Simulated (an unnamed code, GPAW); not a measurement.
# A 8-layer slab of Sr(110): simulated STM images, part 2 of 3

Aim: Tersoff-Hamann images of a 8-layer slab of Sr(110) at several biases.

GPAW 26.7.0 and the unnamed code; unnamed-code plane waves; slab in vacuum with a dipole correction, relaxation (the session's first sound run).

So far, dipole along the normal (e·Å): step 2 (relaxing the atoms) -1.6e-4.

### Step 3. Plane waves, PBE

The work function is the vacuum plateau of the electrostatic potential less the Fermi level; a dipole layer lets the two faces have plateaus of their own.

This step: GPAW, PAW setups; slab in vacuum (GPAW 26.7.0).

Input file run.py:

```python
import json
import numpy as np
from ase import Atoms
from ase.dft.stm import STM
from gpaw import GPAW, PW

slab = Atoms(
    ['Sr', 'Sr', 'Sr', 'Sr', 'Sr', 'Sr', 'Sr', 'Sr'],
    positions=[
        [3.04000, 2.14960, 9.00000],
        [0.00000, 0.00000, 11.14960],
        [3.04000, 2.14960, 13.29921],
        [0.00000, 0.00000, 15.44881],
        [3.04000, 2.14960, 17.56753],
        [0.00000, 0.00000, 19.72450],
        [3.04000, 2.14960, 21.80776],
        [0.00000, 0.00000, 23.89951]],
    cell=[[6.08, 0.0, 0.0], [0.0, 4.29921, 0.0], [0.0, 0.0, 33.04723]],
    pbc=[True, True, False])

slab.calc = GPAW(mode=PW(400), xc='PBE', kpts={'size': (5, 7, 1), 'gamma': True},
                 occupations={'name': 'fermi-dirac', 'width': 0.1}, nbands='140%',
                 convergence={'density': 1e-05}, maxiter=200,
                 poissonsolver={'dipolelayer': 'xy'},
                 symmetry={'tolerance': 1e-3}, txt='slab.txt')
result = {}
energy = slab.get_potential_energy()
fermi = slab.calc.get_fermi_level()
v = slab.calc.get_electrostatic_potential().mean((0, 1)) - fermi
n = slab.calc.get_pseudo_density().mean((0, 1))
L = slab.cell[2, 2]
z = np.arange(len(v)) * L / len(v)
low, high = slab.positions[:, 2].min(), slab.positions[:, 2].max()
below, above = np.interp([low - 6.8, high + 6.8], z, v)
slopes = [np.interp(x, z, np.gradient(v, z)) for x in (low - 6.8, high + 6.8)]
eps = np.array([[slab.calc.get_eigenvalues(k, s) for k in range(len(slab.calc.get_ibz_k_points()))]
                for s in range(slab.calc.get_number_of_spins())]) - fermi
top, bottom = eps[eps < 0].max(), eps[eps > 0].min()
dipole = slab.get_dipole_moment()[2]
print(f'energy {energy:.4f} eV, Fermi level {fermi:.4f} eV, dipole {dipole:.5f} e A')
print(f'potential 6.8 A off the faces, from the Fermi level: lower {below:.4f} eV, upper {above:.4f} eV')
print(f'slope of the potential there: lower {slopes[0]:.5f}, upper {slopes[1]:.5f} eV/A')
print(f'nearest levels on the mesh: {top:.4f} and {bottom:.4f} eV')
print('magnetic moment', round(slab.get_magnetic_moment(), 3))
result.update(energy=energy, fermi=fermi, dipole=dipole, below=below, above=above, slopes=slopes, edges=[top, bottom],
              z=z.tolist(), v=v.tolist(), n=n.tolist(), positions=slab.positions.tolist(),
              forces=slab.get_forces(apply_constraint=False).tolist(), moments=slab.get_magnetic_moments().tolist())

# Images need the states of the whole zone, up to time reversal
slab.calc = slab.calc.fixed_density(symmetry={'point_group': False}, txt='states.txt',
                                    convergence={'bands': 'CBM+1.3'})
stm = STM(slab)
result['stm'] = []
for bias in [-1.0, 1.0]:
    height = high + 4.0
    current = stm.get_averaged_current(bias, height)
    x, y, h = stm.scan(bias, current)
    i, f = divmod(height / L * stm.ldos.shape[2], 1)
    I = abs((1 - f) * stm.ldos[:, :, int(i)] + f * stm.ldos[:, :, int(i) + 1])
    print(f'bias {bias} V: mean current at 4.0 A {current:.4e}, corrugation {np.ptp(h):.4f} A')
    result['stm'].append(dict(bias=bias, current=current, h=(h - high).tolist(), I=I.tolist()))
json.dump(result, open('result.json', 'w'))
```

Started as:

```
$ OMP_NUM_THREADS=1 OPENBLAS_NUM_THREADS=1 python run.py
```

The program printed:

```text
energy -12.0233 eV, Fermi level 0.6048 eV, dipole -0.00030 e A
potential 6.8 A off the faces, from the Fermi level: lower 2.5981 eV, upper 2.6004 eV
slope of the potential there: lower -0.00017, upper 0.00016 eV/A
nearest levels on the mesh: -0.0146 and 0.0162 eV
magnetic moment 0.0
bias -1.0 V: mean current at 4.0 A 8.3671e-05, corrugation 0.5504 A
bias 1.0 V: mean current at 4.0 A 4.4397e-04, corrugation 0.5508 A
```

Numbers from this step:

| Property | Result |
| --- | --- |
| dipole along the normal | -2.96e-4 e·Å |
| levels nearest the Fermi level on the mesh | -0.01456, 0.01624 eV from the Fermi level |
| upper work function | 2.600 eV |
| lower work function | 2.598 eV |
| corrugation -1 | 0.5504 Å |
| corrugation 1 | 0.5508 Å |

The electrostatic potential energy of an electron (without an applied field's), less the Fermi level, planar mean oscillates, so the rows of the table below give means over windows of 2.12 Å about each position, cut where the curve ends. Its maxima inside the range that stand out by 2 % of the span (Å: eV): 10.1: -0.956, 12.2: -0.824, 14.4: -0.832, 16.5: -0.957, 18.7: -0.806, 20.8: -1.04, 22.8: -1.15. Its minima: 9.0: -7.08, 11.2: -6.78, 13.3: -6.84, 15.5: -6.82, 17.6: -6.85, 19.7: -6.87, 21.8: -6.81, 24.0: -7.01.

Table of electrostatic potential energy of an electron (without an applied field's), less the Fermi level, planar mean by z; means over each step:

| z (Å) | electrostatic potential energy of an electron (without an applied field's), less the Fermi level, planar mean (eV) |
| --- | --- |
| 1.06 | 2.60 |
| 3.18 | 2.60 |
| 5.30 | 2.55 |
| 7.42 | 1.08 |
| 9.54 | -3.57 |
| 11.66 | -3.39 |
| 13.78 | -3.44 |
| 15.90 | -3.50 |
| 18.02 | -3.42 |
| 20.14 | -3.55 |
| 22.26 | -3.59 |
| 24.38 | -2.82 |
| 26.50 | 2.31 |
| 28.62 | 2.59 |
| 30.74 | 2.60 |
| 32.86 | 2.60 |

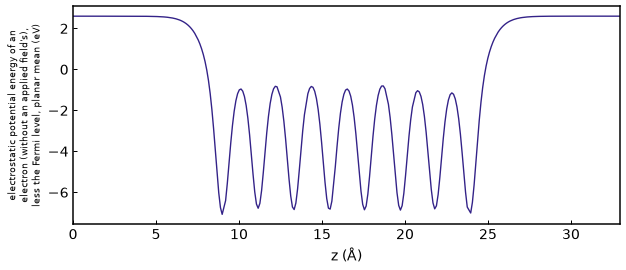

Electrostatic potential energy of an electron (without an applied field's), less the Fermi level, planar mean against z.

The pseudo valence density, planar mean oscillates, so the rows of the table below give means over windows of 2.07 Å about each position, cut where the curve ends. Its maxima inside the range that stand out by 2 % of the span (Å: e/Å³): 9.1: 0.297, 11.2: 0.311, 13.2: 0.304, 15.5: 0.309, 17.6: 0.310, 19.6: 0.301, 21.9: 0.306, 24.0: 0.300. Its minima: 10.1: 0.0764, 12.2: 0.0752, 14.5: 0.0776, 16.5: 0.0780, 18.6: 0.0757, 20.9: 0.0852, 22.9: 0.0829.

The pseudo valence density, planar mean by z; means over each step:

| z (Å) | pseudo valence density, planar mean (e/Å³) |
| --- | --- |
| 3.10 | 1.6e-5 |
| 5.17 | 5.9e-4 |
| 7.24 | 0.0200 |
| 9.31 | 0.175 |
| 11.38 | 0.182 |
| 13.45 | 0.181 |
| 15.52 | 0.182 |
| 17.59 | 0.182 |
| 19.66 | 0.182 |
| 21.73 | 0.185 |
| 23.80 | 0.175 |
| 25.87 | 0.0122 |
| 27.94 | 4.1e-4 |
| 30.01 | 1.0e-5 |

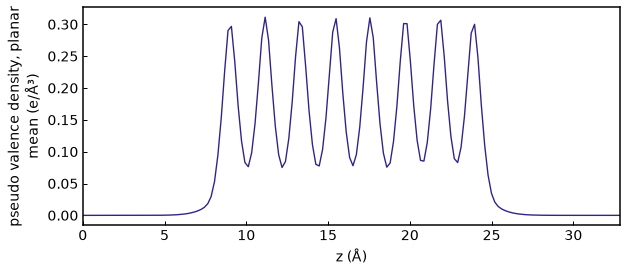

Pseudo valence density, planar mean against z.

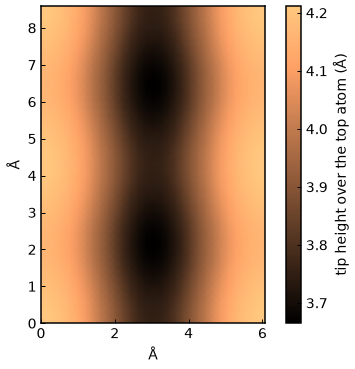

Tip height over the top atom over a1 and a2. Sample bias -1 V, constant current at the mean current 4.0 Å over the top atom. The cell is repeated, with its origin at the lower left corner.

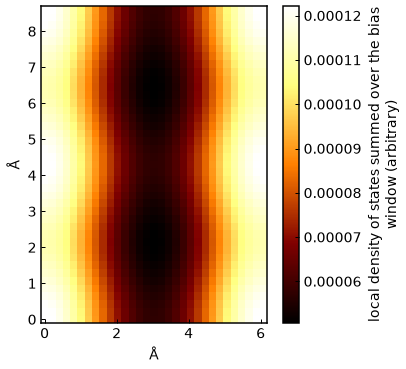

Local density of states summed over the bias window over a1 and a2. Sample bias -1 V, constant height 4.0 Å over the top atom. The cell is repeated, with its origin at the lower left corner.

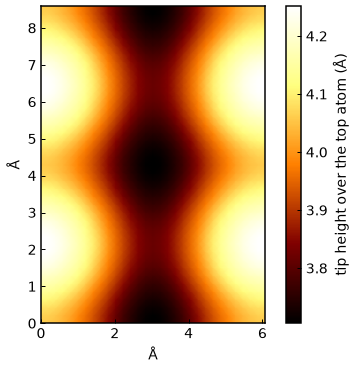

Tip height over the top atom over a1 and a2. Sample bias 1 V, constant current at the mean current 4.0 Å over the top atom. The cell is repeated, with its origin at the lower left corner.

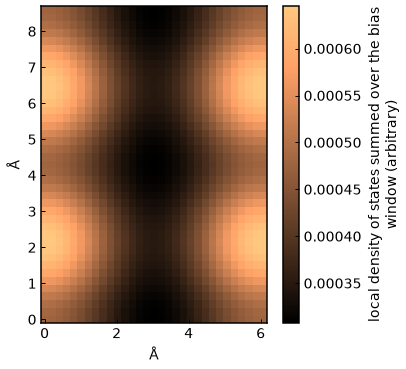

Local density of states summed over the bias window over a1 and a2. Sample bias 1 V, constant height 4.0 Å over the top atom. The cell is repeated, with its origin at the lower left corner.

Force by atom:

| atom | x (eV/Å) | y (eV/Å) | z (eV/Å) | size |
| --- | --- | --- | --- | --- |
| Sr1 | 0.0000 | 0.0000 | 0.0616 | 0.0616 |
| Sr2 | 0.0000 | 0.0000 | 0.0174 | 0.0174 |
| Sr3 | 0.0000 | 0.0000 | -0.0695 | 0.0695 |
| Sr4 | 0.0000 | 0.0000 | -0.0201 | 0.0201 |
| Sr5 | 0.0000 | 0.0000 | 0.0005 | 0.0005 |
| Sr6 | 0.0000 | 0.0000 | -0.0065 | 0.0065 |
| Sr7 | 0.0000 | 0.0000 | 0.0038 | 0.0038 |
| Sr8 | 0.0000 | 0.0000 | 0.0134 | 0.0134 |

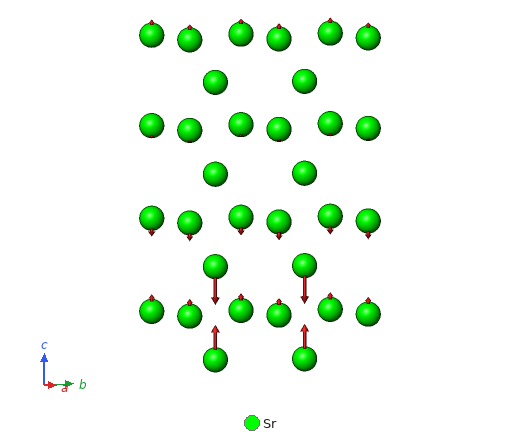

Force as arrows, the longest 0.0695 eV/Å. 1×2×1 cells are drawn. Some periodic images of atoms are drawn too.

The potential is flat to 1.7e-4 eV/Å where it is read, so the vacuum is wide enough. The geometry is the other program's minimum; here the largest force on a free atom is 0.013 eV/Å.

[end of part 2 of 3]

[Logs are printed without paths, hosts, clocks, repeated set-up lines and the standing remarks that a program may print on its own settings, such as how far it seeks lower states.]

[Hosts, paths, dates, database ids (printed as entryN), source tags and the programs' standing remarks are cut or masked in the printed files.]
